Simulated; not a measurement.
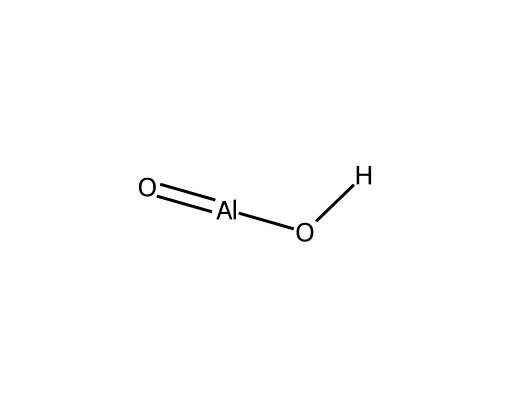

The drawing above gives the connectivity. The geometry was computed by an optimisation with PBE0-D4/def2-TZVP. No frequency run is at hand to confirm it as a minimum.

Describe the 3D structure.

The molecule is AlHO₂. Its SMILES string is `[O]=[Al][OH]`. All atoms lie on one plane. Coordination: 1 Al linear; 1 O bent.

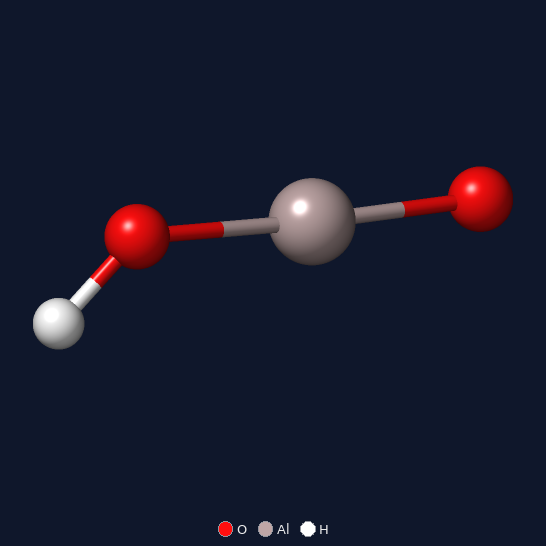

The PBE0-D4/def2-TZVP relaxation behind this (4 atoms in its input) took 28 s (wall time) on 2 threads of Intel Xeon Platinum 8175M. The host was shared with other jobs. The program was a development build.
